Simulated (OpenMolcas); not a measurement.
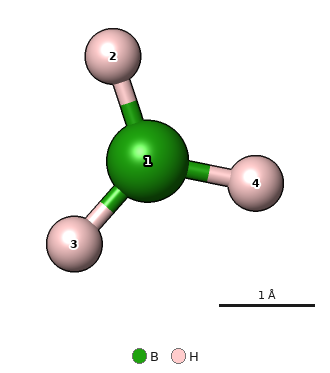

Fig. 1: The structure (ball-and-stick view, seen on its broad side; atoms are numbered from 1 in the order of the input). Bond lengths as drawn: B–H 1.16 Å.

## Single-point calculation, with input and output: BH₃

The run: single-point calculation of BH₃. Method and program: HF/3-21G, UHF (OpenMolcas 26.06).

The geometry comes from this level: GFN2-xTB.

## Input
```
* BH3 Hartree-Fock
>>> EXPORT MOLCAS_PRINT=2
&GATEWAY
BasLib=$CurrDir
Coord
4
angstrom
B        0.000060       0.000030      -0.001400
H        1.163870      -0.030320       0.015280
H       -0.555340       1.023410      -0.018650
H       -0.608600      -0.993120       0.004770
Basis=3-21G
Group=NoSym
&SEWARD
&SCF
UHF
Scramble=0.25
PrOrbitals=1 1
```

Machine: 1 thread of Arm Neoverse V1, 24 GiB of memory available, shared host.

Launch command:
```bash
export MOLCAS_MEM=1860
pymolcas step1.input > step1.log
```

## Output
```
--- Start Module: gateway ---

                                              &GATEWAY

                       available to each process: 1.9 GB of memory, 1 thread

 Basis Set     1 Label: B.3-21G
 Basis set is read from library:.
 basistype.tbl is not found

 Basis Set     2 Label: H.3-21G
 Basis set is read from library:.
 basistype.tbl is not found

++    Symmetry information:
      ---------------------

                    Character Table for C1

                             E
                    a        1  x, y, xy, Rz, z, xz, Ry, yz, Rx, I
--

++    Basis set information:
      ----------------------

      Basis set label: B.3-21G.........

      Electronic valence basis set:
      ------------------
      Associated Effective Charge   5.000000 au
      Associated Actual Charge      5.000000 au
      Nuclear Model: Point charge

      Shell  nPrim  nBasis  Cartesian Spherical Contaminant
         s       6       3        X
         p       3       2        X

      Basis set label: H.3-21G.........

      Electronic valence basis set:
      ------------------
      Associated Effective Charge   1.000000 au
      Associated Actual Charge      1.000000 au
      Nuclear Model: Point charge

      Shell  nPrim  nBasis  Cartesian Spherical Contaminant
         s       3       2        X
--

++    Molecular structure info:
      -------------------------

                    ************************************************
                    **** Cartesian Coordinates / bohr, angstrom ****
                    ************************************************

     Center  Label                x              y              z                     x              y              z
        1      B1               0.000113       0.000057      -0.002646              0.000060       0.000030      -0.001400
        2      H2               2.199396      -0.057296       0.028875              1.163870      -0.030320       0.015280
        3      H3              -1.049441       1.933965      -0.035243             -0.555340       1.023410      -0.018650
        4      H4              -1.150087      -1.876725       0.009014             -0.608600      -0.993120       0.004770

                    ***************************************
                    *    InterNuclear Distances / bohr    *
                    ***************************************

               1 B1            2 H2            3 H3            4 H4
    1 B1       0.000000
    2 H2       2.200256        0.000000
    3 H3       2.200597        3.811059        0.000000
    4 H4       2.201228        3.811791        3.812275        0.000000

                    *******************************************
                    *    InterNuclear Distances / angstrom    *
                    *******************************************

               1 B1            2 H2            3 H3            4 H4
    1 B1       0.000000
    2 H2       1.164325        0.000000
    3 H3       1.164506        2.016725        0.000000
    4 H4       1.164840        2.017113        2.017369        0.000000

                    **************************************
                    *    Valence Bond Angles / degree    *
                    **************************************
                          Atom centers                 Phi
                      2 H2       1 B1       3 H3       119.99
                      2 H2       1 B1       4 H4       120.00
                      3 H3       1 B1       4 H4       120.01
--

            Nuclear Potential Energy              7.60308191 au

--- Stop Module: gateway /rc=_RC_ALL_IS_WELL_ ---

--- Start Module: seward ---

                                              &SEWARD

                       available to each process: 1.9 GB of memory, 1 thread

               SEWARD will generate:
                  Multipole Moment integrals up to order  2
                  Kinetic Energy integrals
                  Nuclear Attraction integrals (point charge)
                  One-Electron Hamiltonian integrals
                  Velocity integrals
                  Orbital angular momentum around (  0.0001   0.0000  -0.0019 )
                  Velocity quadrupole around (  0.0001   0.0000  -0.0019 )
                  Two-Electron Repulsion integrals

                   Integrals are discarded if absolute value <: 1.00E-14
                   Integral cutoff threshold is set to       <: 1.00E-16

            Nuclear Potential Energy              7.60308191 au

      Basis set specifications :
      Symmetry species         a
      Basis functions           15

--- Stop Module: seward /rc=_RC_ALL_IS_WELL_ ---

--- Start Module: scf ---

                                                &SCF

                       available to each process: 1.9 GB of memory, 1 thread

++    Input section:
      --------------

      Header of the integral files:

      Cartesian coordinates in angstrom:
      -----------------------------------------------------
      No.  Label        X            Y            Z
      -----------------------------------------------------
       1   B1         0.00006000   0.00003000  -0.00140000
       2   H2         1.16387000  -0.03032000   0.01528000
       3   H3        -0.55534000   1.02341000  -0.01865000
       4   H4        -0.60860000  -0.99312000   0.00477000
      -----------------------------------------------------
      Nuclear repulsion energy =    7.60308191
--

++    Orbital specifications:
      -----------------------

      Symmetry species               1
                                     a
      Frozen orbitals                0
      Occupied orbitals alpha        4
      Occupied orbitals beta         4
      Secondary orbitals alpha      11
      Secondary orbitals beta       11
      Deleted orbitals               0
      Total number of orbitals      15
      Number of basis functions     15
--

      Molecular charge                           0.000

++    Optimization specifications:
      ----------------------------

      SCF Algorithm: Conventional USCF
      D(i)-D(i-1) density differences are used
      Number of density matrices in core                 5
      Maximum number of NDDO SCF iterations            400
      Maximum number of HF SCF iterations              400
      Threshold for SCF energy change             1.00E-09
      Threshold for density matrix                1.00E-04
      Threshold for Fock matrix                   1.50E-04
      Threshold for linear dependence             1.00E-09
      Threshold at which DIIS is turned on        1.50E-01
      Maximum depth in the DIIS procedure                5
      Maximum depth in the BFGS Hessian update          30
      Threshold at which QNR/C2DIIS is turned on  7.50E-02
      Threshold for Norm(delta) (QNR/C2DIIS)      1.00E-03
      All orbitals punched on: UHFORB
--

      Input vectors read from INPORB
      Orbital file label: *Guess orbitals
      Start orbitals are scrambled in order to introduce symmetry breaking

++ Convergence information
                               UHF SCF        iterations: Energy and convergence statistics

Iter     Tot. SCF        One-elec.       Two-elec.     Energy      Max Dij or  Max Fij      DNorm      TNorm      AccCon     Time
         Energy          Energy          Energy        Change      Delta Norm                                                in Sec.
   1   -26.155331877   -48.124213120    14.365799336   0.00E+00    6.34E-01*   8.73E-02*    2.71E+00   1.56E+01   None         0.
   2   -25.609844144   -48.067991003    14.855064953   5.45E-01*   2.17E-01*   2.80E-01*    6.23E+00   1.59E+01   EDIIS        0.
   3   -26.232017785   -49.187956585    15.352856894  -6.22E-01*   7.90E-02*   2.44E-02*    6.16E-01   1.61E+01   EDIIS        0.
   4   -26.234930563   -49.093392058    15.255379590  -2.91E-03*   4.47E-02*   1.81E-02*    9.52E-02   1.60E+01   c2DIIS       0.
   5   -26.235967962   -49.111162900    15.272113032  -1.04E-03*   3.38E-02*   8.38E-03*    4.40E-02   1.60E+01   QNRc2DIIS    0.
   6   -26.236259197   -49.106904890    15.267563786  -2.91E-04*   6.56E-02*   5.40E-03*    2.53E-02   1.60E+01   QNRc2DIIS    0.
   7   -26.236482870   -49.108657861    15.269093085  -2.24E-04*   1.50E-03*   4.19E-04*    4.90E-02   1.60E+01   QNRc2DIIS    0.
   8   -26.236483567   -49.107808865    15.268243392  -6.98E-07*   2.47E-03*   2.64E-04*    1.28E-03   1.60E+01   QNRc2DIIS    0.
   9   -26.236483979   -49.107733829    15.268167945  -4.11E-07*   8.04E-05    1.26E-05     1.91E-03   1.60E+01   QNRc2DIIS    0.
  10   -26.236483980   -49.107767505    15.268201620  -1.34E-09*   1.10E-05    3.14E-06     1.90E-04   1.60E+01   QNRc2DIIS    0.
  11   -26.236483980   -49.107762695    15.268196809  -2.95E-11    2.82E-06    6.69E-07     1.40E-05   1.60E+01   QNRc2DIIS    0.

       Convergence after  11 Iterations
--

 *****************************************************************************************************************************
 *                                             SCF/KS-DFT Program, Final results                                             *
 *                                                       Final Results                                                       *
 *****************************************************************************************************************************

::    Total SCF energy                                -26.2364839800
      One-electron energy                             -49.1077626946
      Two-electron energy                              15.2681968087
      Nuclear repulsion energy                          7.6030819059
      Kinetic energy (interpolated)                    26.2196852369
      Virial theorem                                    1.0006406920
      Total spin, S(S+1)                                0.0000000000
      Total spin, S                                     0.0000000000
      Max non-diagonal density matrix element           0.0000009880
      Max non-diagonal Fock matrix element              0.0000001649

      All orbitals with orbital energies smaller than  E(LUMO)+0.5 are printed

++    Molecular orbitals:
      -------------------

      Title: UHF orbitals (alpha)

      Molecular orbitals for symmetry species 1: a

          Orbital            1         2         3         4         5         6         7         8
          Energy           -7.5665   -0.7121   -0.5036   -0.5035    0.0785    0.3273    0.3273    0.3597
          Occ. No.          1.0000    1.0000    1.0000    1.0000    0.0000    0.0000    0.0000    0.0000

--

      All orbitals with orbital energies smaller than  E(LUMO)+0.5 are printed

++    Molecular orbitals:
      -------------------

      Title: UHF orbitals (beta)

      Molecular orbitals for symmetry species 1: a

          Orbital            1         2         3         4         5         6         7         8
          Energy           -7.5665   -0.7121   -0.5036   -0.5035    0.0785    0.3273    0.3273    0.3597
          Occ. No.          1.0000    1.0000    1.0000    1.0000    0.0000    0.0000    0.0000    0.0000

--

++    Molecular charges:
      ------------------

      Mulliken charges per centre and basis function type
      ---------------------------------------------------

                            B1                      H2                      H3                      H4
                     alpha        beta       alpha        beta       alpha        beta       alpha        beta
      1s           1.5452      1.5452      0.5225      0.5225      0.5225      0.5225      0.5225      0.5225
      2px          0.4436      0.4436      0.0000      0.0000      0.0000      0.0000      0.0000      0.0000
      2pz          0.0001      0.0001      0.0000      0.0000      0.0000      0.0000      0.0000      0.0000
      2py          0.4436      0.4436      0.0000      0.0000      0.0000      0.0000      0.0000      0.0000
      Total        2.4326      2.4326      0.5225      0.5225      0.5225      0.5225      0.5225      0.5225
      Total              4.8652                  1.0449                  1.0449                  1.0449

      Charge            0.1348                 -0.0449                 -0.0449                 -0.0449

      Total electronic charge=    8.000000

      Total            charge=   -0.000000
--

++    Molecular orbitals:
      -------------------

      Title: Natural orbitals

      Molecular orbitals for symmetry species 1: a

          Orbital            1         2         3         4         5         6         7         8         9        10
          Energy           -7.5665   -0.7121   -0.5036   -0.5035    0.0785    0.3273    0.3273    0.3597    0.5979    0.5979
          Occ. No.          2.0000    2.0000    2.0000    2.0000    0.0000    0.0000    0.0000    0.0000    0.0000    0.0000

          Orbital           11        12        13        14        15
          Energy            0.6876    0.7668    1.3894    1.4481    1.4483
          Occ. No.          0.0000    0.0000    0.0000    0.0000    0.0000

--

++    Molecular properties:
      ---------------------

      Charge (e):
                      =   -0.0000
      Dipole Moment (debye):
      Origin of the operator (angstrom)=    0.0000    0.0000   -0.0010
                   X=  4.5900E-04               Y=  2.6743E-04               Z= -5.4488E-03           Total=  5.4747E-03
      Quadrupole Moment (debye*angstrom):
      Origin of the operator (angstrom)=    0.0000    0.0000   -0.0010
                  XX= -9.6017E+00              XY= -4.3949E-04              XZ= -3.0866E-02              YY= -9.6018E+00
                  YZ=  2.9686E-02              ZZ= -7.1162E+00
      In traceless form (debye*angstrom)
                  XX= -1.2427E+00              XY= -6.5924E-04              XZ= -4.6300E-02              YY= -1.2429E+00
                  YZ=  4.4529E-02              ZZ=  2.4856E+00
--

--- Stop Module: scf /rc=_RC_ALL_IS_WELL_ ---

.##################.
.# Happy landing! #.
.##################.

    Timing: Wall=1.45 User=1.14 System=0.31
```

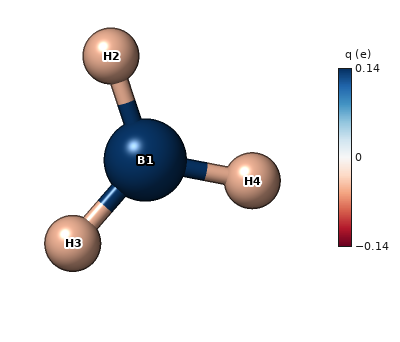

Fig. 2: Mulliken charges, as the colour of each atom (ball-and-stick view, seen at a tilt; atoms are numbered from 1 in the order of the input). By element: B +0.13 and H −0.04 e.

## Key numbers

- outcome: converged
- total energy: −26.236484 hartree
- basis functions: 15
- HOMO: −13.70 eV
- LUMO: 2.14 eV
- dipole moment: 0.01 debye
- wall time: 1.7 s
- peak memory: 0.37 GiB
